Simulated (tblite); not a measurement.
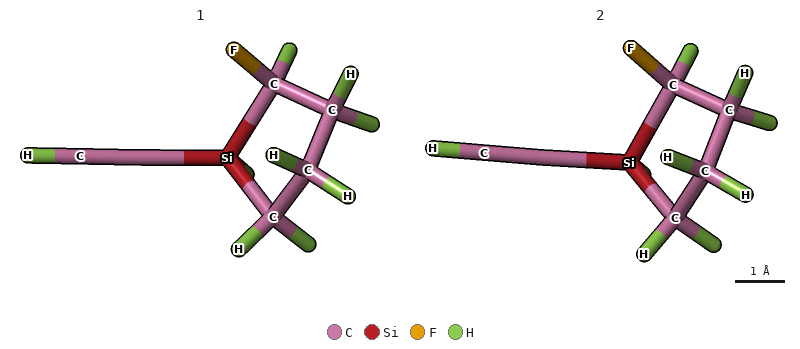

Two geometries of C$_{6}$H$_{9}$FSi, drawn at one scale. One is the start of a relaxation, the other its converged end. Style: stick. Shown at a tilt.

The calculation used tblite, GFN2-xTB geometry optimisation, gas phase. 

Q: Which of the two is the end point?

A: Structure 2 is the relaxed one. The atom that moves furthest after the best rigid fit is an H atom (0.21 Å). Largest moves by element: H 0.21 Å, C 0.13 Å, F 0.11 Å, Si 0.11 Å. Some distances before and after: C–Si 1.947 → 1.908 Å, C–Si 1.904 → 1.932 Å, C–C 1.555 → 1.533 Å, H–Si 1.487 → 1.467 Å. Bond angles that change, for instance: C–Si–H 108.6° → 114.9°, C–Si–C 116.1° → 110.3°, H–C–H 110.4° → 106.9°. The energy falls by 2.74 kcal/mol in 63 geometry steps.
